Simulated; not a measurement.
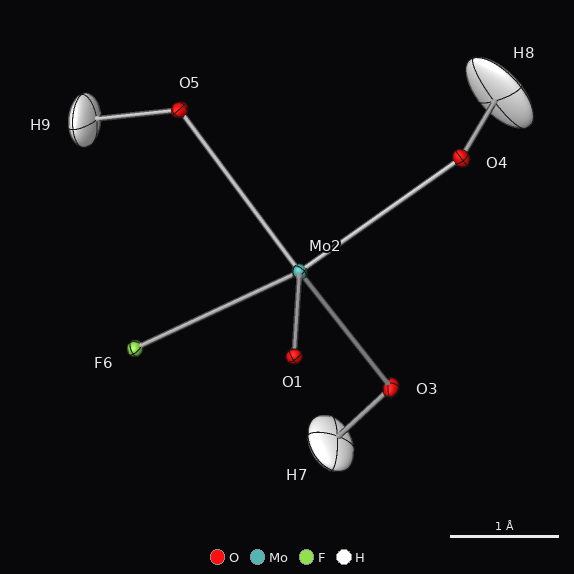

Displacement ellipsoids at the 50 % level, from the internal vibrations of the free molecule (harmonic, no overall translation or rotation; no half-axis is drawn under 0.075 Å). The species is neutral and a spin singlet. Vibrations computed with RKS PBE0-D4/def2-TZVP, core potentials on Mo. Temperature: 0 K (zero-point motion alone).

Give the displacement parameters, one line for each set of equivalent atoms.

```csv
atom,U_eq (Å²),rms amplitudes (Å)
O1,0.0020,"0.033, 0.048, 0.051"
Mo2,0.00023,"0.014, 0.015, 0.016"
"O3, O5",0.0028,"0.038, 0.047, 0.069"
O4,0.0026,"0.038, 0.053, 0.061"
F6,0.0025,"0.038, 0.047, 0.061"
"H7, H9",0.0257,"0.077, 0.160, 0.213"
H8,0.0397,"0.078, 0.180, 0.284"
```

Timing: the PBE0-D4/def2-TZVP vibrational analysis behind this (9 atoms in its input) took 2.2 min of wall time on 4 threads of Arm Neoverse V2. The host was shared, so the time is rough. The program was a development build.
